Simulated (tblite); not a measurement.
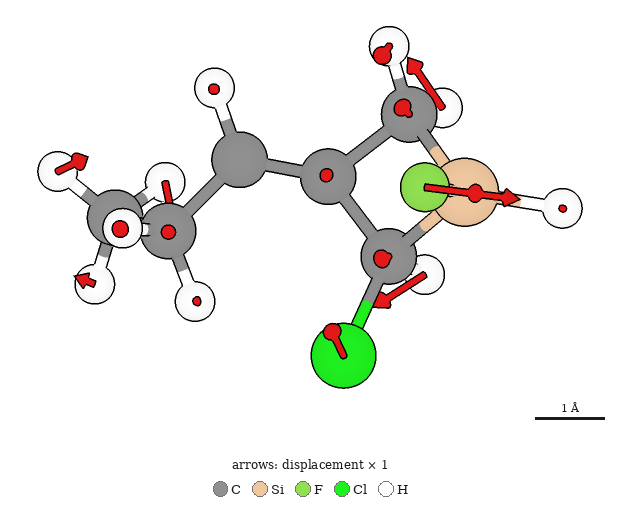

A relaxation of C6H10ClFSi. The starting structure is drawn; red arrows show the displacements, at their true length. The two geometries are superimposed by the best rigid fit.

The picture is a ball-and-stick view, seen at a tilt.

Level of theory: GFN2-xTB geometry optimisation, gas phase (tblite 0.8.0). 

Question: Describe the change and its energy.

Answer: The largest move after the best rigid fit is that of the F atom, 1.50 Å. Largest moves by element: F 1.50 Å, Cl 1.15 Å, H 1.10 Å, C 0.52 Å, Si 0.52 Å. Among the contacts that change: F–Si 1.685 → 1.609 Å, C–Si 1.844 → 1.907 Å, C–C 1.469 → 1.511 Å, C–Si 1.885 → 1.927 Å. Bond angles that change, for instance: C–C–C 90.3° → 102.6°, F–Si–H 116.0° → 105.1°, C–C–C 138.0° → 129.2°. Among other motions, torsion angles change about C–C by about 40°, C–C by about 40°, C–C by about 30°. Over 167 geometry steps the energy falls by 112.6 kJ/mol.

The GFN2-xTB geometry optimisation behind this (19 atoms in its input) took 2.7 s of wall time on one thread of Arm Neoverse N1, with a peak memory of 0.18 GiB. The host was shared, so the time is rough.
